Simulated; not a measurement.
## Electronic structure of CKOP in real space

| atom | x (Å) | y (Å) | z (Å) |
| --- | --- | --- | --- |
| C | -1.7183 | -0.5647 | 0.7464 |
| K | -0.6572 | -0.0825 | 3.1606 |
| O | -2.6591 | -0.0294 | 1.3208 |
| P | -0.3688 | -1.2564 | 0.1371 |

Geometry: BLYP-D3(BJ)/def2-SVP.

Computed with isolated molecule in a Gaussian basis; Kohn-Sham density functional theory, functional PBE0.

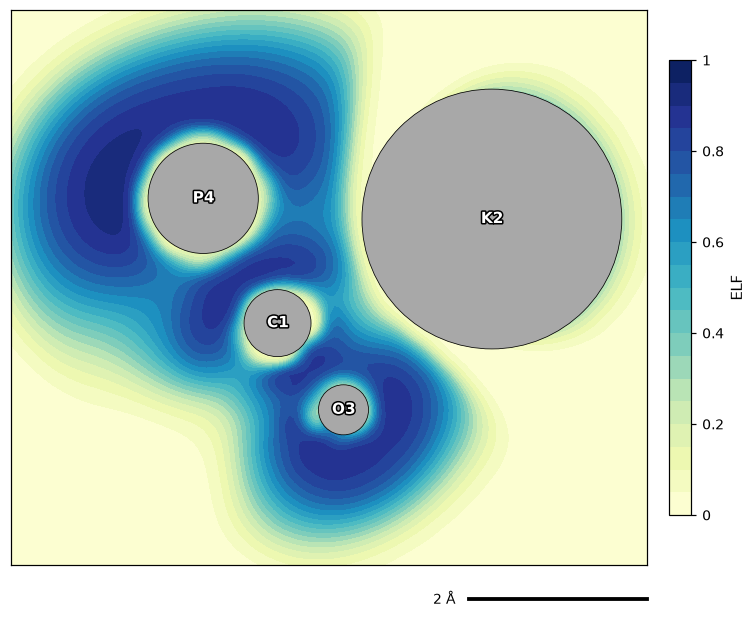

Figure 1. ELF on the molecular plane. Grey discs cover the atomic cores.

What does the map show?

Answer.
- The plane passes through C, K, O and P nuclei.
- C–O (1.23 Å): the ELF peaks at about 0.85 between the atoms (a multiple bond).
- C–P (1.63 Å): the ELF peaks at about 0.85 between the atoms; localised, covalent bonding.
- C–K (2.68 Å): the ELF peaks at about 0.60 in the valence shell of C, 0.7 Å from its nucleus, and drops to about 0.05 between the two atoms.
- K–O (2.72 Å): the ELF is about 0.05 at the midpoint: an ionic contact with no shared pair.
- K–P (3.26 Å): the ELF peaks at about 0.70 in the valence shell of P, 1.1 Å from its nucleus, and is about 0.30 at the midpoint.

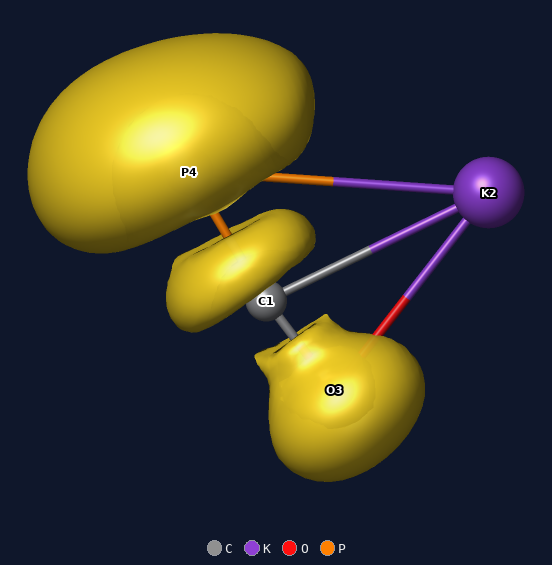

Figure 2. Isosurface of the ELF at 0.75 (yellow), seen across its widest extent. Core shells and regions of very low density are left out.

Describe the localisation domains.

Answer. The surface consists of one region between bonded C–P atoms (shared pairs), one region on O in which the atom's valence shell and bonds are merged and one region wrapped around P (its valence shell).

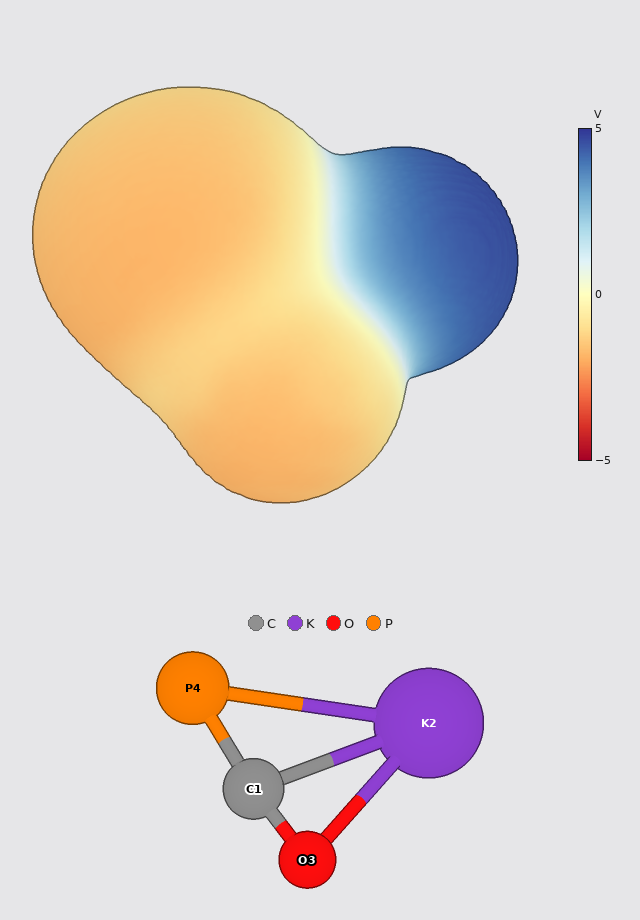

Figure 3. The electrostatic potential painted on the density surface at 0.002 e/bohr³, seen at a tilt; red is negative and blue positive. The bare structure is drawn below in the same view.

Which sites attract a positive test charge, and which a negative one?

Answer. A positive charge is drawn to the negative regions and a negative charge to the positive ones. The most negative region (about −1.8 V) lies over C1, O3 and P4, the most positive (about +4.6 V) over K2.

Run time: the run behind this (4 atoms in its input) took 16 s (wall time) on one thread of AMD EPYC (Zen 3). Command: `dft run input.yaml --threads 1 --pin off --max-ram 2610MiB --events-out events.jsonl --progress --plain --runs-dir runs`. The host was shared, so the time is rough. The program was a development build.
